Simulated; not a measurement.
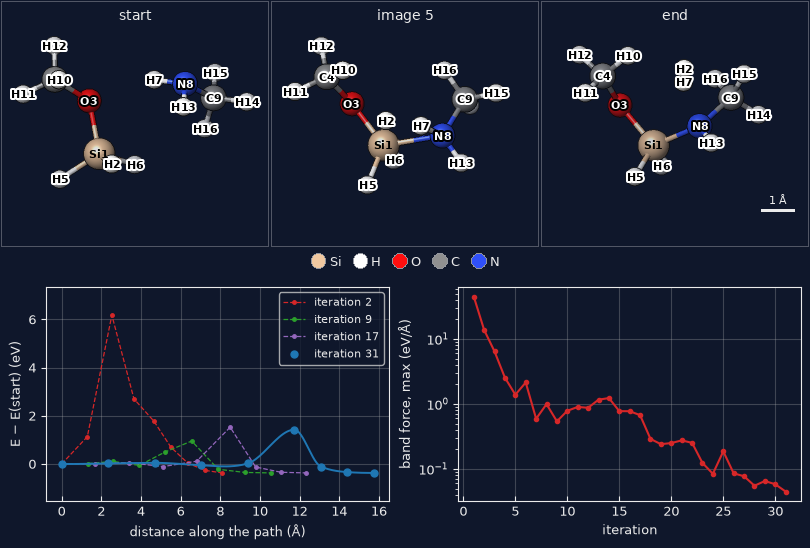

A nudged-elastic-band calculation for C2H11NOSi. Images are numbered from 0 (start) to 8 (end). The plot follows the band through its iterations. A ball-and-stick model, seen at a tilt.

These are results of RKS BLYP-D4/def2-SVP, not measurements. Run with 7 movable images; climbing image; force threshold 0.05 eV/Å; iteration limit 60; starting path through a guess of the saddle point.

How did the profile develop, and is the result final?

The run is converged, with reservations. The band converged in 31 iterations. The largest component of the band force went from 45 to 0.045 eV/Å. The climbing image converged on the top of the path. Its vibrational analysis gives one imaginary mode (1276i cm⁻¹), as a transition state must have. The first iteration put the highest image at 19.97 eV. Relative to the start the highest point is image 5 at +1.42 eV and the end lies at −0.37 eV, but the profile dips to −0.06 eV at image 3 on the way, so the process runs in steps.

The run took 8.6 min on 4 threads of Arm Neoverse N1 (shared host), peak memory 0.19 GiB.
